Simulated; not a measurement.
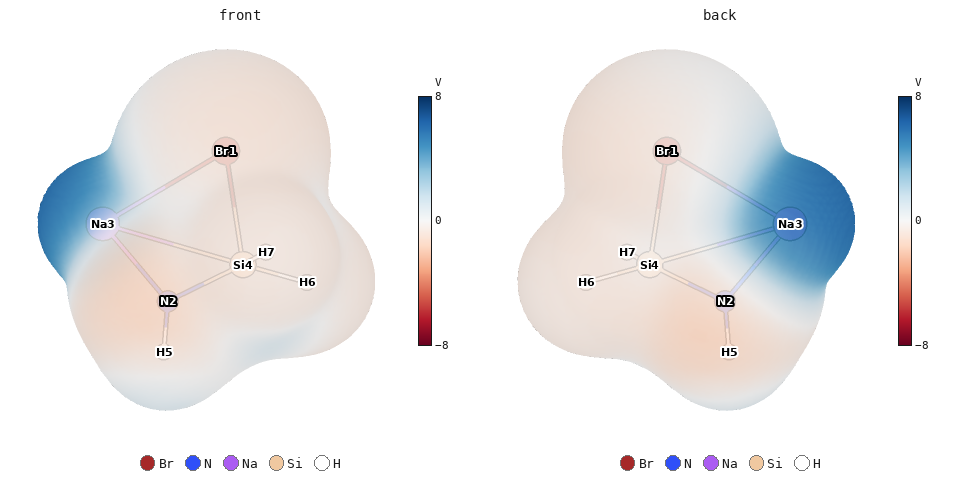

Figure 1: BrH$_{3}$NNaSi. The electrostatic potential painted on the density surface at 0.002 e/bohr³, seen from the front and from behind; the colour scale runs from red (negative) to blue (positive).

Geometry: PBE0-D3(BJ)/def2-SVP.

The calculation used isolated molecule in a Gaussian basis; Kohn-Sham density functional theory, functional PBE0.

Input

```
crystal:
  periodic: [false, false, false]
  atoms:
    - {symbol: Br, position_ang: [-4.468864, 0.818519, -0.677357]}
    - {symbol: N, position_ang: [-2.028351, -1.185995, -0.856115]}
    - {symbol: Na, position_ang: [-4.033659, -1.969437, -0.927706]}
    - {symbol: Si, position_ang: [-2.143467, 0.470164, -0.705375]}
    - {symbol: H, position_ang: [-1.084942, -1.566991, -0.896236]}
    - {symbol: H, position_ang: [-1.744955, 1.391192, -1.824932]}
    - {symbol: H, position_ang: [-1.752090, 1.173810, 0.564282]}
basis:
  gaussian:
    orbitals: def2-TZVPD
output: {forces: true, orbitals: {seedname: orbitals}}
hamiltonian:
  xc: {name: PBE0}
```

Run with:

```sh
dft run input.yaml --threads 1 --pin off --max-ram 2610MiB --events-out events.jsonl --progress --plain --runs-dir runs
```

Q: Which sites attract a positive test charge, and which a negative one?

A: A positive charge is drawn to the negative regions and a negative charge to the positive ones. The most negative region (about −1.6 V) lies over N2, the most positive (about +6.0 V) over Na3. N2 is a likely acceptor of a hydrogen bond.

Q: What dipole moment does the calculation give?

A: Its dipole moment is 5.75 D.

Cost: the run behind this (7 atoms in its input) took 17 s of wall time on one thread of Arm Neoverse V1. The host was shared, and the program was a development build.
